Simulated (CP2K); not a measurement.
# AlHBrOF (SMILES [OH][Al]([F])[Br]), step by step

Aim: a structure relaxation (GFN2-xTB), then molecular dynamics (GFN2-xTB) of AlHBrOF. 

Program for the calculation: CP2K 2026.2.

## Step 1: Starting point

AlHBrOF has 5 atoms, charge 0, and is taken as a singlet. SMILES: `[OH][Al]([F])[Br]`. Geometry: a GFN2-xTB relaxation, a rough one for these elements and not checked as a minimum. This is one conformer, not always the lowest. The run starts from this shape.

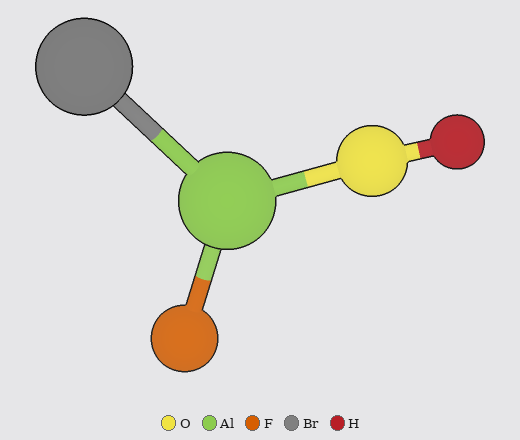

The structure, seen from a chosen angle (oxygen yellow, aluminium green, fluorine orange, bromine grey, hydrogen red).

## Step 2: A geometry optimisation at GFN2-xTB (run 1)

Input file molecule.pdb:

```
HETATM    1 O    MOL A   1       0.385   1.074   0.308  1.00  0.00           O
HETATM    2 Al   MOL A   1      -0.018  -0.439  -0.142  1.00  0.00          AL
HETATM    3 F    MOL A   1       1.127  -1.520  -0.617  1.00  0.00           F
HETATM    4 Br   MOL A   1      -2.160  -1.055  -0.110  1.00  0.00          BR
HETATM    5 H    MOL A   1       0.666   1.939   0.561  1.00  0.00           H
END
```

Input file mol.inp:

```
&GLOBAL
   PROJECT_NAME mol
   RUN_TYPE GEO_OPT
   PRINT_LEVEL LOW
&END GLOBAL

&FORCE_EVAL
   METHOD QUICKSTEP
   &DFT
      &QS
         METHOD XTB
         EPS_DEFAULT 1.0E-10
         &XTB
            GFN_TYPE TBLITE
            &TBLITE
               METHOD GFN2
            &END TBLITE
            CHECK_ATOMIC_CHARGES F
         &END XTB
      &END QS
      &POISSON
         PERIODIC NONE
         POISSON_SOLVER ANALYTIC
      &END POISSON
      &SCF
         SCF_GUESS ATOMIC
         EPS_SCF 1.0E-07
         MAX_SCF 150
         ADDED_MOS 8
         &DIAGONALIZATION
            ALGORITHM STANDARD
         &END DIAGONALIZATION
         &MIXING
            METHOD DIRECT_P_MIXING
            ALPHA 0.4
         &END MIXING
      &END SCF
      ! extra output
      &PRINT
         &MOMENTS
            PERIODIC F
            REFERENCE COM
            MAX_MOMENT 1
         &END MOMENTS
         &MULLIKEN OFF
         &END MULLIKEN
         &HIRSHFELD OFF
         &END HIRSHFELD
      &END PRINT
   &END DFT
   ! atoms, cell and kinds
   &SUBSYS
      &CELL
         ABC 13.3 13.5 11.2
         PERIODIC NONE
      &END CELL
      &TOPOLOGY
         COORD_FILE_NAME molecule.pdb
         COORD_FILE_FORMAT PDB
         CONN_FILE_FORMAT OFF
         &CENTER_COORDINATES
         &END CENTER_COORDINATES
      &END TOPOLOGY
   &END SUBSYS
&END FORCE_EVAL

! ionic moves
&MOTION
   &GEO_OPT
      OPTIMIZER LBFGS
      MAX_ITER 100
      MAX_FORCE 4.5E-04
      RMS_FORCE 3.0E-04
   &END GEO_OPT
   ! extra output
   &PRINT
      &TRAJECTORY
         &EACH
            GEO_OPT 1
         &END EACH
      &END TRAJECTORY
      &FORCES ON
         &EACH
            GEO_OPT 1
         &END EACH
      &END FORCES
      &RESTART OFF
      &END RESTART
      &RESTART_HISTORY OFF
      &END RESTART_HISTORY
   &END PRINT
&END MOTION
```

Started as:

```sh
$ OMP_NUM_THREADS=1 cp2k.psmp -i mol.inp -o mol.out
```

Log:

```text
CP2K| version string:                                       CP2K version 2026.2
[...]
 GLOBAL| Method name                                                        CP2K
[...]
 GLOBAL| Run type                                                        GEO_OPT
[...]
                             - Atoms:                                          5
[...]
                             - Spherical basis functions:                     27
[...]
 Number of electrons:                                                         24
[...]
  *** SCF run converged in    20 steps ***
[...]
 ENERGY| Total FORCE_EVAL ( QS ) energy [hartree]            -14.678803089148277
[...]
 OPT| Step number                                                              1
[...]
 OPT| Total energy [hartree]                                      -14.6788036194
[...]
 ***                    GEOMETRY OPTIMIZATION COMPLETED                      ***
[...]
  *** SCF run converged in     1 steps ***
[...]
  Fermi energy:                                                -0.31980015941712
[...]
 TB_DIPOLE| Moment [Debye]         -0.01959807       2.06741850       0.67605493
 TB_DIPOLE| Derivative [a.u.]       0.00000000       0.00000000       0.00000000
 ENERGY| Total FORCE_EVAL ( QS ) energy [hartree]            -14.678803619429198
[...]
```

Wall time 1 s (1 thread of Intel Xeon 6975P-C (Granite Rapids), shared host); peak memory 0.19 GiB.

## Step 3: Molecular dynamics at GFN2-xTB (NVE dynamics) (run 2)

Input file cp2k_ase.py:

```python
import numpy as np
from ase import Atoms
from ase.calculators.cp2k import CP2K
from ase import units
from ase.md.verlet import VelocityVerlet
from ase.md.velocitydistribution import MaxwellBoltzmannDistribution, Stationary, ZeroRotation

atoms = Atoms(['O', 'Al', 'F', 'Br', 'H'],
              positions=[(7.551364, 7.614183, 5.935911),
                         (7.148638, 6.101577, 5.486041),
                         (8.293506, 5.020509, 5.010990),
                         (5.006381, 5.485470, 5.517994),
                         (7.832611, 8.479761, 6.189065)])
atoms.set_cell([13.3, 13.5, 11.2])
atoms.center()
inp = """
&FORCE_EVAL
    METHOD Quickstep
    &DFT
        &QS
            METHOD XTB
            EPS_DEFAULT 1.0E-10
            &XTB
                GFN_TYPE TBLITE
                &TBLITE
                    METHOD GFN2
                &END TBLITE
                CHECK_ATOMIC_CHARGES F
            &END XTB
        &END QS
        &POISSON
            PERIODIC NONE
            POISSON_SOLVER ANALYTIC
        &END POISSON
        &SCF
            SCF_GUESS ATOMIC
            EPS_SCF 1.0E-07
            MAX_SCF 150
            ADDED_MOS 8
            &DIAGONALIZATION
                ALGORITHM STANDARD
            &END DIAGONALIZATION
            &MIXING
                METHOD DIRECT_P_MIXING
                ALPHA 0.4
            &END MIXING
        &END SCF
        &PRINT
            &MOMENTS
                PERIODIC F
                REFERENCE COM
                MAX_MOMENT 1
            &END MOMENTS
            &MULLIKEN OFF
            &END MULLIKEN
            &HIRSHFELD OFF
            &END HIRSHFELD
        &END PRINT
    &END DFT
    &SUBSYS
    &END SUBSYS
&END FORCE_EVAL
"""
cp2k = CP2K(command="cp2k.psmp -s", label="qs", inp=inp, basis_set=None, basis_set_file=None, potential_file=None, pseudo_potential=None, xc=None, cutoff=None, max_scf=None, charge=None, uks=False,
            force_eval_method=None, print_level="LOW", poisson_solver=None, stress_tensor=False)
atoms.calc = cp2k
MaxwellBoltzmannDistribution(atoms, temperature_K=500, rng=np.random.default_rng(309))
Stationary(atoms)
ZeroRotation(atoms)
dyn = VelocityVerlet(atoms, timestep=0.25 * units.fs, trajectory="md.traj")
def report():
    print(f"{dyn.nsteps:4d} {atoms.get_potential_energy():16.6f} {atoms.get_kinetic_energy():10.6f} {atoms.get_temperature():8.1f}")
dyn.attach(report)
print("step   Epot/eV   Ekin/eV   T/K")
dyn.run(30)
```

Started as:

```sh
$ OMP_NUM_THREADS=1 python cp2k_ase.py
```

Log:

```text
cp2k_ase.py:67: DeprecationWarning: Use thermalize_momenta
  MaxwellBoltzmannDistribution(atoms, temperature_K=500, rng=np.random.default_rng(309))
step   Epot/eV   Ekin/eV   T/K
   0      -399.430560   0.520014    804.6
   1      -399.430033   0.519495    803.8
   2      -399.428439   0.517910    801.3
   3      -399.425892   0.515372    797.4
   4      -399.422508   0.511995    792.2
   5      -399.418389   0.507882    785.8
   6      -399.413615   0.503112    778.4
   7      -399.408240   0.497738    770.1
   8      -399.402284   0.491781    760.9
   9      -399.395745   0.485242    750.8
  10      -399.388606   0.478100    739.8
  11      -399.380844   0.470336    727.7
  12      -399.372442   0.461934    714.7
  13      -399.363406   0.452899    700.8
  14      -399.353764   0.443260    685.8
  15      -399.343577   0.433077    670.1
  16      -399.332934   0.422440    653.6
  17      -399.321949   0.411463    636.6
  18      -399.310757   0.400279    619.3
  19      -399.299501   0.389031    601.9
  20      -399.288323   0.377861    584.7
  21      -399.277356   0.366901    567.7
  22      -399.266715   0.356266    551.2
  23      -399.256489   0.346044    535.4
  24      -399.246738   0.336294    520.3
  25      -399.237487   0.327043    506.0
  26      -399.228732   0.318286    492.5
  27      -399.220439   0.309991    479.6
  28      -399.212552   0.302100    467.4
  29      -399.204997   0.294541    455.7
  30      -399.197695   0.287234    444.4
```

qs.out:

```text
CP2K| version string:                                       CP2K version 2026.2
 CP2K| Input file name                                                    qs.inp

[... 115 lines left out ...]
  Electrostatic energy:                                         0.06336519291628
[... 52 lines left out ...]
  Non-self consistent dispersion energy:                        0.00000078339058
[... 53 lines left out ...]
  Fermi energy:                                                -0.32018605370575
[... 53 lines left out ...]
  Total energy (extrapolated to T->0):                        -14.67863208925390
[... 53 lines left out ...]
 TB_DIPOLE| Ref. Point [Bohr]      11.62728124      10.95913287      10.38603057
[... 52 lines left out ...]
 TB_DIPOLE| Moment [Debye]         -0.11317297       1.93995976       0.53432275
[... 66 lines left out ...]
  Step     Update method      Time    Convergence         Total energy    Change
[... 17 lines left out ...]
  *** SCF run converged in    15 steps ***

  Core Hamiltonian energy:                                    -14.80325906274478
  Repulsive potential energy:                                   0.06463661681530
  Electrostatic energy:                                         0.0630543
```

Wall time 2.2 s (1 thread of Intel Xeon 6975P-C (Granite Rapids), shared host); peak memory 0.19 GiB.

Steps, from the record of the run:

```tsv
step	potential energy change (eV)	largest force (eV/Å)	temperature (K)
0	0.0000	0.0095	805
2	0.0021	0.4594	801
4	0.0081	0.8371	792
6	0.0169	1.1084	778
8	0.0283	1.2716	761
10	0.0420	1.5320	740
12	0.0581	1.7705	715
14	0.0768	1.9878	686
16	0.0976	2.1849	654
18	0.1198	2.3629	619
20	0.1422	2.5224	585
22	0.1638	2.6644	551
24	0.1838	2.7894	520
26	0.2018	2.8983	492
28	0.2180	2.9916	467
30	0.2329	3.0699	444
```

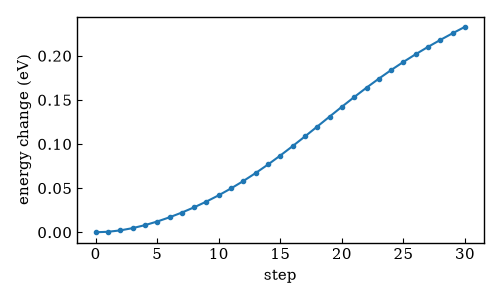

Energy along the run.

## Step 4: Outcome

```
                                                  quantity         value
                  run 1, GFN2-xTB: total energy at the end  -14.67880 Eh
run 1, GFN2-xTB: dipole moment (from atomic charges alone)        2.18 D
       run 2, GFN2-xTB: potential energy of the last frame  -14.67025 Eh
```

**Reading.** The dipole (run 1, GFN2-xTB) comes from point charges on the atoms alone, without atomic dipoles, so it is partial. The optimisation (run 1, GFN2-xTB) took 1 steps and changed the energy by -0.000 eV. The run spans only 8 fs, so it is not equilibrated: the temperature averages 549 K over its second half, against 805 K at the start, as kinetic energy flows into the vibrations of a start near a minimum.
